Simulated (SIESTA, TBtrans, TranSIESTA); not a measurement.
# Green-function transport: two Nb(110) faces with their outer planes 2.6 Å apart, first of a series, part 2 of 4

Aim: the trend of the conductance over a series that starts from two Nb(110) faces with their outer planes 2.6 Å apart. The current runs along the third cell vector; the first and last atoms are layers of the leads.

SIESTA 5.4.2, TranSIESTA 5.4.2 and TBtrans 5.4.2; PBE, numerical atomic orbitals (DZP), PseudoDojo norm-conserving files converted to PSML; Green functions with half-infinite leads (the session's first sound run).

So far. Step 2 (The electrode): SIESTA lists orbital radii in bohr. The longest on the lead's atoms, 7.97 bohr, is 4.22 Å, so two such orbitals overlap up to 8.43 Å; the nearest atoms of layers two apart are 11.85 Å apart. The projectors of the pseudopotentials let the Hamiltonian reach a little farther than the overlap.

## 3. Self-consistent junction, 0 V, case gap 2.6 Å

This step: PBE, numerical atomic orbitals (DZP), PseudoDojo norm-conserving files converted to PSML; open system by non-equilibrium Green functions (TranSIESTA 5.4.2).

The scattering region is made self-consistent with the leads attached; the density comes from a contour in the complex plane, and the charge is free to flow in or out.

Input file DEV.fdf:

```
SystemLabel DEV
NumberOfAtoms 12
NumberOfSpecies 1
%block ChemicalSpeciesLabel
  1 41 Nb
%endblock ChemicalSpeciesLabel
LatticeConstant 1.0 Ang
%block LatticeVectors
  3.320000 0.000000 0.000000
  1.660000 2.347595 0.000000
  0.000000 0.000000 28.423540
%endblock LatticeVectors
AtomicCoordinatesFormat Ang
%block AtomicCoordinatesAndAtomicSpecies
  0.000000 0.000000 1.173797 1
  1.660000 0.000000 3.521392 1
  0.000000 0.000000 5.868986 1
  1.660000 0.000000 8.216581 1
  0.000000 0.000000 10.564175 1
  1.660000 0.000000 12.911770 1
  0.000000 0.000000 15.511770 1
  1.660000 0.000000 17.859364 1
  0.000000 0.000000 20.206959 1
  1.660000 0.000000 22.554553 1
  0.000000 0.000000 24.902148 1
  1.660000 0.000000 27.249742 1
%endblock AtomicCoordinatesAndAtomicSpecies
XC.Functional GGA
XC.Authors PBE
PAO.BasisSize DZP
PAO.EnergyShift 0.01 Ry
PAO.SplitNorm 0.15
Mesh.Cutoff 300 Ry
ElectronicTemperature 300 K
Spin non-polarized
MaxSCFIterations 200
SCF.MustConverge true
SCF.DM.Tolerance 0.002
SCF.H.Tolerance 0.03 eV
TS.SCF.DM.Tolerance 0.0001
TS.SCF.H.Tolerance 2.205e-04 Ry
SCF.Mixer.Method Pulay
SCF.Mixer.Weight 0.05
SCF.Mixer.History 10
WriteMullikenPop 1
%block kgrid.MonkhorstPack
  8 0 0 0.0
  0 10 0 0.0
  0 0 2 0.0
%endblock kgrid.MonkhorstPack
%block TS.Elecs
  Left
  Right
%endblock TS.Elecs
%block TS.Elec.Left
  HS ELEC.TSHS
  DM-init bulk
  chemical-potential Left
  semi-inf-direction -A3
  electrode-position 1
  bulk true
  Eta 0.0001 eV
  Out-of-core true
  tbt.Out-of-core false
%endblock TS.Elec.Left
%block TS.Elec.Right
  HS ELEC.TSHS
  DM-init bulk
  chemical-potential Right
  semi-inf-direction +A3
  electrode-position end -1
  bulk true
  Eta 0.0001 eV
  Out-of-core true
  tbt.Out-of-core false
%endblock TS.Elec.Right
%block TS.ChemPots
  Left
  Right
%endblock TS.ChemPots
%block TS.ChemPot.Left
  mu V/2
  contour.eq
    begin
      C-Left
      T-Left
    end
%endblock TS.ChemPot.Left
%block TS.Contour.C-Left
  part circle
  from -80.0 eV + V/2 to -10 kT + V/2
  points 40
  method g-legendre
%endblock TS.Contour.C-Left
%block TS.Contour.T-Left
  part tail
  from prev to inf
  points 10
  method g-fermi
%endblock TS.Contour.T-Left
%block TS.ChemPot.Right
  mu -V/2
  contour.eq
    begin
      C-Right
      T-Right
    end
%endblock TS.ChemPot.Right
%block TS.Contour.C-Right
  part circle
  from -80.0 eV - V/2 to -10 kT - V/2
  points 40
  method g-legendre
%endblock TS.Contour.C-Right
%block TS.Contour.T-Right
  part tail
  from prev to inf
  points 10
  method g-fermi
%endblock TS.Contour.T-Right
TS.Elecs.Neglect.Principal true
TS.Contours.Eq.Pole 2.5 eV
%block TS.Contours.nEq
  neq
%endblock TS.Contours.nEq
%block TS.Contour.nEq.neq
  part line
  from -|V|/2 - 5 kT to |V|/2 + 5 kT
  delta 0.02 eV
  method mid-rule
%endblock TS.Contour.nEq.neq
Diag.ParallelOverK true
SaveElectrostaticPotential true
DM.UseSaveDM true
SolutionMethod transiesta
TS.Voltage 0 eV
TS.SCF.dQ.Converge false
TS.Contours.nEq.Eta 0.005 eV
```

On the command line:

```
$ OMP_NUM_THREADS=1 mpirun -n 4 siesta DEV.fdf > s0.scf0.out
```

Log:

```text
[set-up: chosen lines alone; mixer, timer, moment and ruler lines and repeats of a warning are left out throughout]
                           *  WELCOME TO SIESTA  *
reinit: Reading from file DEV.fdf
reinit: System Label: DEV
Semicore shell(s) with  8 electrons included in the valence for Nb
# WARNING: This information might be incomplete!
siesta: System type = bulk
initatomlists: Number of atoms, orbitals, and projectors:     12   228   216
redata: Spin configuration                          = none
redata: Mesh Cutoff                                 =   300.0000 Ry
redata: Max. number of SCF Iter                     =      200
Total number of electrons:   156.000000
siesta: k-grid: Number of k-points = 93
Electrode: Left has very few k-points in the semi-infinite direction, at least 20 is recommended.
ts: Voltage                                         =    0.0000 Volts
ts: Electronic temperature                          =  300.000000 K
ts: Solution method                                 =    BTD
ts:           >> Electrodes <<
ts: >> Left
ts:   Semi-infinite direction for electrode         = negative wrt. E3
ts:   Chemical shift                                =    0.000000 eV
ts:   Electronic temperature                        =  300.000000 K
ts:   Bulk H, S in electrode region                 =    T
ts: >> Right
ts:   Semi-infinite direction for electrode         = positive wrt. E3
ts:   Chemical shift                                =    0.000000 eV
ts:   Electronic temperature                        =  300.000000 K
ts:   Bulk H, S in electrode region                 =    T
ts:            >> Residual contour <<
ts:    Number of poles                              =   16
ts:          >> Equilibrium contour <<
 Left principal cell is perfect!
 Right principal cell is perfect!
Attempting to read DM, EDM from TSDE file... Failed...
Attempting to read DM from file... Failed...
transiesta: Initialization run using siesta
InitMesh: MESH = 30 x 30 x 300 = 270000
InitMesh: Mesh cutoff (required, used) =   300.000   307.885 Ry
[...]
iscf     Eharris(eV)        E_KS(eV)     FreeEng(eV)     dDmax    Ef(eV) dHmax(eV)
   scf:    1   -20254.340274   -20315.838230   -20315.875278  0.533522 -3.094458 33.809307
   scf:    2   -19360.143052   -20017.915907   -20017.951035  0.277116 -3.706691274.575884
   scf:    3   -20277.877474   -20318.041496   -20318.078544  0.242382 -3.183950 26.870528
   scf:    4   -20313.849448   -20316.519261   -20316.556248  0.032881 -3.213462 38.518474
   scf:    5   -20329.229707   -20325.024957   -20325.059724  0.129003 -3.827091 10.997779
   scf:    6   -20331.931443   -20329.435411   -20329.483988  0.217086 -5.139163  5.697491
   scf:    7   -20328.940300   -20329.451575   -20329.500077  0.012968 -5.171889  4.806030
   scf:    8   -20329.592791   -20329.638439   -20329.686951  0.006517 -5.180071  3.763182
   scf:    9   -20326.768914   -20328.858328   -20328.906511  0.012885 -5.180765 14.849528
   scf:   10   -20329.868791   -20329.651439   -20329.700276  0.009470 -5.199617  2.787261
   scf:   11   -20326.315134   -20328.527807   -20328.575625  0.015830 -5.225815 14.945890
   scf:   12   -20328.491612   -20329.554515   -20329.603579  0.020681 -5.227249  5.996071
   scf:   13   -20329.711600   -20329.698746   -20329.747576  0.004895 -5.227456  0.239234
   scf:   14   -20329.697934   -20329.698986   -20329.747763  0.001236 -5.239075  0.346863
   scf:   15   -20329.699392   -20329.699205   -20329.747980  0.000624 -5.246600  0.261221
   scf:   16   -20329.699426   -20329.699464   -20329.748231  0.001245 -5.260172  0.028725
SCF Convergence by DM+H criterion
max |DM_out - DM_in|         :     0.0012448466
max |H_out - H_in|      (eV) :     0.0287252891
SCF cycle converged after 16 iterations
[...]
*  WELCOME TO TRANSIESTA  *
[...]
transiesta: Initializing bulk DM in electrodes.
[...]
transiesta: Charge distribution, target =    156.00000
Total charge                  [Q]  :    156.00844
Device                        [D]  :     51.01287
Left                          [E1] :    51.01906
Left                 / device [C1] :     0.98825
Right                         [E2] :    51.01906
Right                / device [C2] :     0.98825
Other                         [O]  :      0.98094
Excess charge                [dQ]  :  8.43833E-03
ts-q:         D        E1        C1        E2        C2         dQ
ts-q:    50.859    51.019     0.933    51.019     0.907 -0.282E+00
[...]
iscf     Eharris(eV)        E_KS(eV)     FreeEng(eV)     dDmax    Ef(eV) dHmax(eV)
ts-scf:    1   -25914.503340   -25921.386441   -25921.386441  0.016302 -5.260172 11.243302
ts-q:    54.581    51.019     1.180    51.019     1.189  0.397E+01
ts-scf:    2   -25356.195430   -25866.966868   -25866.966868  0.610465 -5.260172155.507623
ts-q:    51.198    51.019     0.776    51.019     1.153  0.146E+00
ts-scf:    3   -25883.251508   -25921.430595   -25921.430595  0.583670 -5.260172 24.402070
ts-q:    51.182    51.019     1.051    51.019     1.080  0.331E+00
[... further lines left out ...]
ts-q:    50.938    51.019     0.933    51.019     0.906 -0.203E+00
ts-scf:   10   -25916.376726   -25922.475661   -25922.475661  0.016225 -5.260172  7.012861
ts-q:    50.966    51.019     0.954    51.019     0.948 -0.113E+00
ts-scf:   11   -25925.768860   -25924.014784   -25924.014784  0.007037 -5.260172  3.566570
ts-q:    50.959    51.019     0.951    51.019     0.939 -0.132E+00
ts-scf:   12   -25923.361181   -25923.721278   -25923.721278  0.001578 -5.260172  4.361752
ts-q:    50.994    51.019     0.979    51.019     0.968 -0.403E-01
ts-scf:   13   -25926.902992   -25925.254911   -25925.254911  0.005177 -5.260172  1.619367
ts-q:    51.010    51.019     0.987    51.019     0.987  0.345E-02
ts-scf:   14   -25926.676708   -25925.951536   -25925.951536  0.003857 -5.260172  0.113656
ts-q:    51.015    51.019     0.989    51.019     0.994  0.172E-01
ts-scf:   15   -25926.404090   -25926.173504   -25926.173504  0.001488 -5.260172  0.750439
ts-q:    51.011    51.019     0.986    51.019     0.988  0.359E-02
ts-scf:   16   -25925.748971   -25925.969068   -25925.969068  0.001411 -5.260172  0.174134
ts-q:    51.010    51.019     0.986    51.019     0.987  0.218E-02
ts-scf:   17   -25925.940295   -25925.955457   -25925.955457  0.000294 -5.260172  0.073681
ts-q:    51.007    51.019     0.985    51.019     0.984 -0.464E-02
ts-scf:   18   -25925.733238   -25925.848476   -25925.848476  0.000627 -5.260172  0.179628
ts-q:    51.010    51.019     0.986    51.019     0.986  0.124E-02
ts-scf:   19   -25926.036736   -25925.939626   -25925.939626  0.000532 -5.260172  0.047740
ts-q:    51.009    51.019     0.986    51.019     0.986  0.520E-03
ts-scf:   20   -25925.913178   -25925.926791   -25925.926791  0.000064 -5.260172  0.016971
ts-q:    51.009    51.019     0.986    51.019     0.986  0.117E-03
ts-scf:   21   -25925.912577   -25925.919903   -25925.919903  0.000038 -5.260172  0.000429
SCF Convergence by DM+H criterion
max |DM_out - DM_in|         :     0.0000384903
max |H_out - H_in|      (eV) :     0.0004285716
     Q(TS) - Q(dev)          :     0.0001172609
SCF cycle converged after 21 iterations
[...]
siesta: E_KS(eV) =           -20329.8062
[...]
Max    0.625205    constrained
[...]
Max    0.625205    constrained
[...]
transiesta: Charge distribution, target =    156.00000
Total charge                  [Q]  :    156.00012
Device                        [D]  :     51.00919
Left                          [E1] :    51.01906
Left                 / device [C1] :     0.98593
Right                         [E2] :    51.01906
Right                / device [C2] :     0.98594
Other                         [O]  :      0.98094
Excess charge                [dQ]  :  1.17261E-04
[...]
siesta: Final energy (eV):
siesta:  Band Struct. =   -4418.664837
siesta:       Kinetic =    5896.289515
siesta:       Hartree =    2342.534681
siesta:         Edftu =       0.000000
siesta:       Eso     =       0.000000
siesta:    Ext. field =       0.000000
siesta:         Exch. =   -3957.024208
siesta:         Corr. =    -298.161223
siesta:     Bulk bias =       0.000000
siesta:   Exch.-corr. =   -4255.185431
siesta:  Ion-electron =  -11785.775531
siesta:       Ion-ion =  -12527.669386
siesta:       Ekinion =       0.000000
siesta: D3 dispersion =       0.000000
siesta:         Total =  -20329.806152
ts:         E-dN  =       0.000000
ts:     Band Stru =   -1491.915412
ts:       Kinetic =    1972.807555
ts:      Ion-elec =  -13458.407321
ts:         Total =  -25925.919903
siesta:         Fermi =      -5.260172
siesta: Atomic forces (eV/Ang):
siesta:      1    0.000000   -0.000000    0.000003
siesta:      2    0.000000    0.000000   -0.001136
siesta:      3    0.000005   -0.000002   -0.001726
siesta:      4   -0.000007    0.000004   -0.190299
siesta:      5    0.000002   -0.000002   -0.077168
siesta:      6    0.000000   -0.000000    0.625139
siesta:      7    0.000000   -0.000000   -0.625205
siesta:      8    0.000002   -0.000002    0.077036
siesta:      9   -0.000007    0.000004    0.190813
siesta:     10    0.000005   -0.000002    0.001321
siesta:     11    0.000000    0.000000    0.001184
siesta:     12    0.000000   -0.000000    0.000036
siesta: ----------------------------------------
siesta:    Tot    0.000000   -0.000000   -0.000003
[...]
WARNING: BASIS_ENTHALPY and BASIS_HARRIS_ENTHALPY files are deprecated. They will be removed in future releases.
[...]
Mulliken Atomic Populations:
Atom #   charge [q] valence [e]  Species
     1     0.000000   13.000000  Nb
     2     0.000001   12.999999  Nb
     3     0.000134   12.999866  Nb
     4    -0.002631   13.002631  Nb
     5     0.008590   12.991410  Nb
     6    -0.006149   13.006149  Nb
     7    -0.006149   13.006149  Nb
     8     0.008586   12.991414  Nb
     9    -0.002631   13.002631  Nb
    10     0.000131   12.999869  Nb
    11     0.000001   12.999999  Nb
    12    -0.000000   13.000000  Nb
--------------------
 Total    -0.000117
[...]
Job completed
Job completed
```

It took 2.6 min on 4 MPI ranks of Arm Neoverse V1, shared host; peak memory 0.98 GiB.

This step gave:

- orbitals: 228
- excess charge of the open region: 1.17e-4 e

The potential energy less E_F, planar mean oscillates, so the rows of the table below give means over windows of 2.37 Å about each position, cut where the curve ends. Its maxima inside the range that stand out by 2 % of the span (Å: eV): 2.4: -0.962, 4.7: -0.991, 7.0: -0.973, 9.4: -0.946, 11.7: -0.966, 14.2: 0.681, 16.7: -0.966, 19.0: -0.945, 21.4: -0.973, 23.7: -0.991, 26.1: -0.962. Its minima: 1.1: -34.8, 3.5: -35.0, 5.9: -35.0, 8.2: -34.9, 10.6: -34.7, 12.9: -35.0, 15.5: -35.0, 17.8: -34.7, 20.2: -34.9, 22.5: -35.0, 24.9: -35.0, 27.3: -34.8.

Electrostatic, planar mean. The potential energy less E_F, planar mean by z; means over each step:

```csv
z (Å),"potential energy less E_F, planar mean (eV)"
1.19,-14.1
3.56,-14.1
5.93,-14.1
8.29,-14.1
10.67,-14.1
13.04,-13.9
15.41,-13.9
17.77,-14.1
20.14,-14.1
22.52,-14.1
24.89,-14.1
27.25,-14.7
```

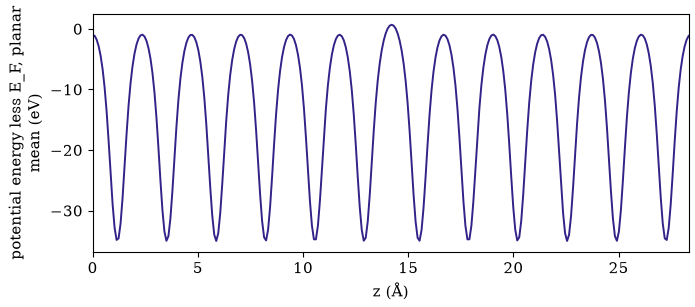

Potential energy less E_F, planar mean against z.

The open region is not held to a fixed charge; it ends 1.2e-4 electron over neutrality, which is small.

## 4. Transmission at zero bias, case gap 2.6 Å

This step: PBE, numerical atomic orbitals (DZP), PseudoDojo norm-conserving files converted to PSML; open system by non-equilibrium Green functions (TBtrans 5.4.2).

With the Hamiltonian fixed, the transmission follows on an energy grid along the real axis; no further self-consistency is needed.

Input file TBT.fdf:

```
TS.Voltage 0 eV
%block TBT.k
  16 0 0 0.0
  0 18 0 0.0
  0 0 1 0.0
%endblock TBT.k
%block TBT.Contour.line
  from -1.02 eV to 1.02 eV
  delta 0.04 eV
  method mid-rule
%endblock TBT.Contour.line
TBT.T.Bulk true
TBT.DOS.Gf true
TBT.T.Eig 0
TBT.Elecs.Eta 0.0001 eV
%include DEV.fdf
```

On the command line:

```
$ OMP_NUM_THREADS=1 mpirun -n 4 tbtrans TBT.fdf > s0.tbt0.out
```

Log:

```text
[set-up: chosen lines alone; mixer, timer, moment and ruler lines and repeats of a warning are left out throughout]
                           *  WELCOME TO TBtrans  *
reinit: Reading from file TBT.fdf
reinit: System Label: DEV
tbt: Number of transport k-points = 146
tbt: Electronic temperature (reference)             =  300.0000 K
tbt: No applied bias
tbt:           >> Electrodes <<
tbt: >> Left
tbt:   Chemical shift                               =    0.000000 eV
tbt:   Electronic temperature                       =  300.000000 K
tbt:   Electrode self-energy imaginary Eta          =  0.1000E-03 eV
tbt: >> Right
tbt:   Chemical shift                               =    0.000000 eV
tbt:   Electronic temperature                       =  300.000000 K
tbt:   Electrode self-energy imaginary Eta          =  0.1000E-03 eV
ts:              >> TBtrans contour <<
 Left principal cell is perfect!
 Right principal cell is perfect!
Region (4): [A]-device
  [ 5 -- 8 ]
  [ 1 -- 4 ]
  [ 5 -- 8 ]
  [ 9 -- 12 ]
  [ 5 -- 8 ]
Region (2): [TRI] device region
tbt: [memory] sum of electrode and sparse: 7.800 MB
tbt: Estimated file size of DEV.TBT.nc: 6.571 MB
[...]
Currents (ensure entire Fermi function window):
Left -> Right, V [V] / I [A]:  0.00000     V /  0.00000     A
Left -> Right, V [V] / P [W]:  0.00000     V /  0.00000     W
```

Elapsed: 87 s, on 4 MPI ranks; peak memory 0.19 GiB.

This step gave:

```
transmission at the Fermi level : 1.513
open channels of the lead       : 1.890
conductance                     : 1.516 G₀
conductance per area            : 1.51e15 S/m²
thermopower                     : 8.679 μV/K
```

One spin. The transmission by energy, zero at the Fermi level:

```csv
energy (eV),transmission
-1.000,1.01
-0.800,1.02
-0.600,1.06
-0.400,1.27
-0.200,1.77
0.000,1.51
0.200,1.25
0.400,1.05
0.600,0.885
0.800,0.781
1.000,0.768
```

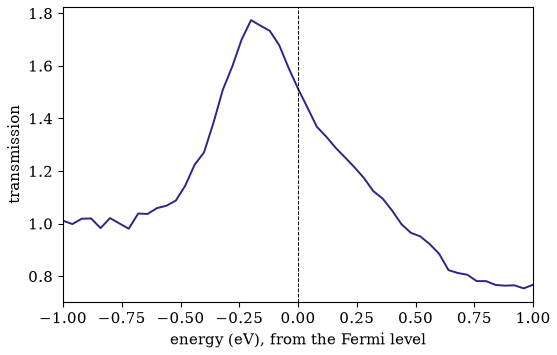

Transmission, plotted against energy.

At the mean Fermi level; k in fractions of b1, b2. Transmission by k, the first 40 of 146 rows:

```csv
k1,k2,weight,t
-0.4375,1.61e-17,0.006944,1.977
-0.375,-3.54e-18,0.006944,1.932
-0.3125,1.60e-17,0.006944,1.707
-0.25,-1.72e-18,0.006944,2.62e-7
-0.1875,-1.77e-18,0.006944,1.526
-0.125,-8.60e-19,0.006944,1.928
-0.0625,-4.30e-19,0.006944,1.675
0,0,0.003472,1.398
0.5,3.44e-18,0.003472,1.995
-0.4375,0.05556,0.006944,1.987
-0.375,0.05556,0.006944,1.954
-0.3125,0.05556,0.006944,1.874
-0.25,0.05556,0.006944,1.314
-0.1875,0.05556,0.006944,2.87e-7
-0.125,0.05556,0.006944,1.689
-0.0625,0.05556,0.006944,1.733
0,0.05556,0.006944,1.502
0.0625,0.05556,0.006944,1.669
0.125,0.05556,0.006944,1.998
0.1875,0.05556,0.006944,2.212
0.25,0.05556,0.006944,1.364
0.3125,0.05556,0.006944,5.05e-8
0.375,0.05556,0.006944,1.844
0.4375,0.05556,0.006944,1.955
0.5,0.05556,0.006944,1.988
-0.4375,0.1111,0.006944,1.991
-0.375,0.1111,0.006944,1.971
-0.3125,0.1111,0.006944,1.881
-0.25,0.1111,0.006944,0.6825
-0.1875,0.1111,0.006944,3.87e-8
-0.125,0.1111,0.006944,0.9292
-0.0625,0.1111,0.006944,1.763
0,0.1111,0.006944,1.797
0.0625,0.1111,0.006944,1.728
0.125,0.1111,0.006944,1.95
0.1875,0.1111,0.006944,2.275
0.25,0.1111,0.006944,2.445
0.3125,0.1111,0.006944,1.766
0.375,0.1111,0.006944,0.6778
0.4375,0.1111,0.006944,2.263
```

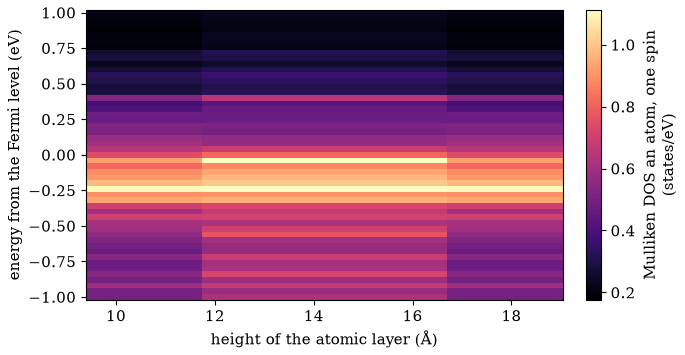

Mulliken DOS an atom, one spin over height of the atomic layer and energy from the Fermi level.

One spin. Open channels of the lead against energy, zero at the Fermi level:

```csv
energy (eV),open channels of the lead
-1.000,1.35
-0.880,1.30
-0.760,1.30
-0.640,1.29
-0.520,1.34
-0.400,1.56
-0.280,2.02
-0.160,2.20
-0.040,2.01
0.000,1.89
0.040,1.79
0.160,1.52
0.280,1.39
0.400,1.18
0.520,1.08
0.640,0.909
0.760,0.888
0.880,0.868
1.000,0.888
```

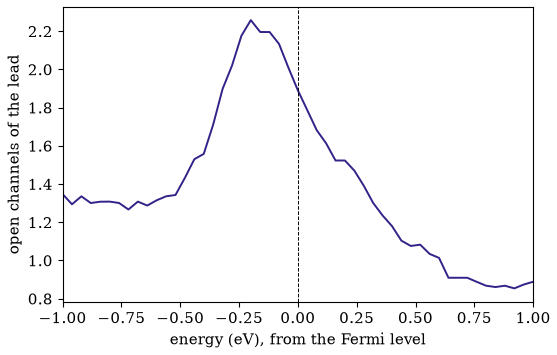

Open channels of the lead, plotted against energy.

One spin; device region. Table of density of states, device by energy, zero at the Fermi level; read off at these points:

```csv
energy (eV),"density of states, device (states/eV)"
-1.000,2.23
-0.920,2.54
-0.880,2.17
-0.840,2.51
-0.760,2.16
-0.720,2.46
-0.640,2.13
-0.520,2.59
-0.400,2.55
-0.280,3.59
-0.240,4.43
-0.160,3.76
-0.040,4.08
0.000,3.11
0.040,2.66
0.160,2.02
0.280,1.90
0.400,2.36
0.520,1.28
0.640,0.964
0.760,0.822
0.880,0.764
1.000,0.891
```

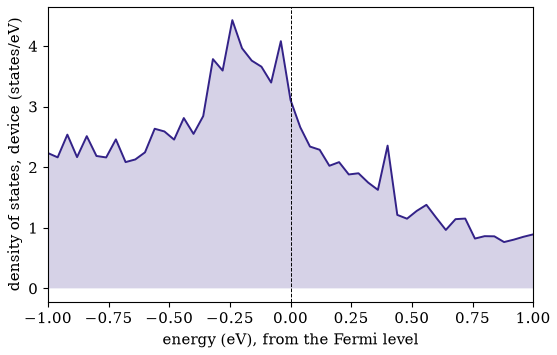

Density of states, device against energy.

The conductance is 1.52 G0. By hand: With G0 = 2e²/h = 77.48 µS, G = 1.52 × 77.48 µS = 117 µS, a resistance of 8.51 kΩ a cell. Mott's formula S = −(π²k²T/3e) d ln T/dE has the factor 7.33 µV/K × eV at 300 K; T(−0.05 eV) = 1.613 and T(+0.05 eV) = 1.423 give a slope of -1.26 per eV and S ≈ 9.21 µV/K, against 8.68 from the full integral. Per area that is a resistance of 6.6e-4 Ω µm², or 0.133 fΩ m² once the contact resistance of the lead's 1.896 channels (thermal mean) is taken off.

(Continued in part 3 of 4.)

[Logs are printed without paths, hosts, clocks, repeated set-up lines and the standing remarks that a program may print on its own settings, such as how far it seeks lower states.]

[Hosts, paths, dates, database ids (printed as entryN), source tags and the programs' standing remarks are cut or masked in the printed files.]

[The hand estimate by Mott's formula is printed only where it lies within 25 % of the full integral.]
